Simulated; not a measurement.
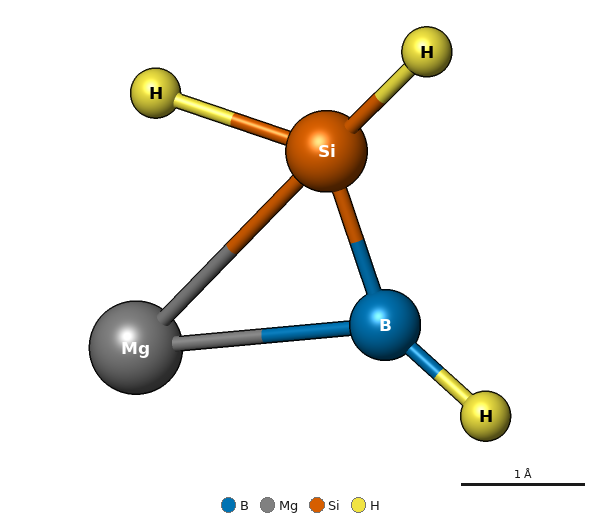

Starting geometry of the run.

Input:

```yaml
crystal:
  periodic: [false, false, false]
  atoms:
    - {symbol: B, position_ang: [-0.804536, -0.378906, -0.291760]}
    - {symbol: Mg, position_ang: [0.974701, -1.889519, 0.069587]}
    - {symbol: Si, position_ang: [0.211719, 0.655411, 0.146142]}
    - {symbol: H, position_ang: [-1.857951, -0.557772, -0.622694]}
    - {symbol: H, position_ang: [1.678995, 0.204188, 0.521949]}
    - {symbol: H, position_ang: [-0.202929, 1.966598, 0.176776]}
basis:
  gaussian: {orbitals: def2-SVP}
hamiltonian: {xc: pbe, dispersion: d4}
relax: {f_tol: 0.03, max_steps: 250}
```

Command:

```sh
dft run in.yaml --threads 2 --pin off --events-out ev --progress --plain --max-ram 4352MiB
```

Result (its end):

```
mean field -14030.85572706 eV, -515.6244375139 hartree, gradient 1.3e-5 eV, S^2 0.000000; 2 other end points of the search recorded, 0 dependent functions left out
the calculation of the forces begins
reference -14030.85576838 eV, -515.6244390325 hartree; 17, 17 occupied and 48, 48 virtual orbitals, 703 factors
Total energy: -14031.00192403 eV, -515.6298101535 hartree
Atom 0 at    -0.802582    -0.543086    -0.305260 Å, force    -0.000135     0.002470     0.000644 eV/Å
Atom 1 at     0.617710    -2.265590    -0.086452 Å, force    -0.000106    -0.000864    -0.000012 eV/Å
Atom 2 at     0.331504     0.834209     0.199060 Å, force    -0.000411    -0.002471    -0.000295 eV/Å
Atom 3 at    -1.889595    -0.922524    -0.675654 Å, force     0.000052    -0.001544    -0.000573 eV/Å
Atom 4 at     1.763696     0.597213     0.599550 Å, force    -0.000714     0.001673    -0.000335 eV/Å
Atom 5 at    -0.020734     2.299779     0.268757 Å, force     0.001314     0.000737     0.000571 eV/Å
Dipole moment:     0.450257    -0.756830     0.044052 e Å
```

The run behind this (6 atoms in its input) took 12 s on 2 threads of Arm Neoverse V1. The host was shared with other jobs. The program was a development build.
